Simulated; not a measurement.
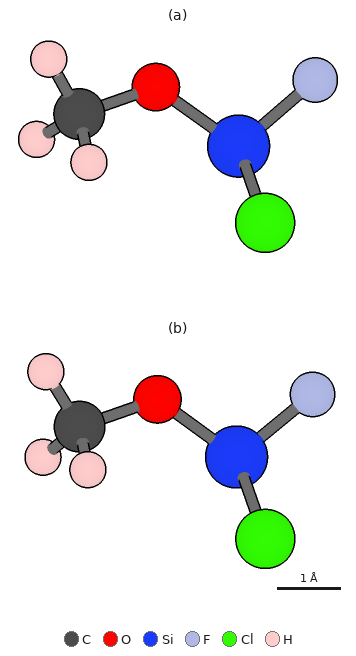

The structure of CH₃ClFOSi (multiplicity 2) before (top) and after (bottom) a relaxation, at one scale.

Style: ball-and-stick. Shown from a free direction.

The start comes from PBE-D4/def2-SVP.

These are results of UKS PBE0-D4/def2-TZVP, not measurements. Settings: force threshold 0.005 eV/Å; at most 150 steps.

Question: Describe what moved and what it gained.

Answer: After 11 accepted moves (12 points after the start) the energy has fallen by 2.23 kcal/mol. Largest force component: 1.3 eV/Å at the start, 0.0016 eV/Å at the end. The line search rejected the trial step at point 11 of the run, counted from 0. The atom that moves furthest after the best rigid fit is an H atom (0.13 Å). By element the largest moves are H 0.13 Å, Cl 0.12 Å, O 0.09 Å, F 0.05 Å, Si 0.05 Å, C 0.02 Å. Some distances before and after: F–Si 1.633 → 1.588 Å, O–Si 1.665 → 1.621 Å, Cl–Si 2.096 → 2.059 Å, C–H 1.109 → 1.090 Å. The run took about 110 core-seconds on a shared host.
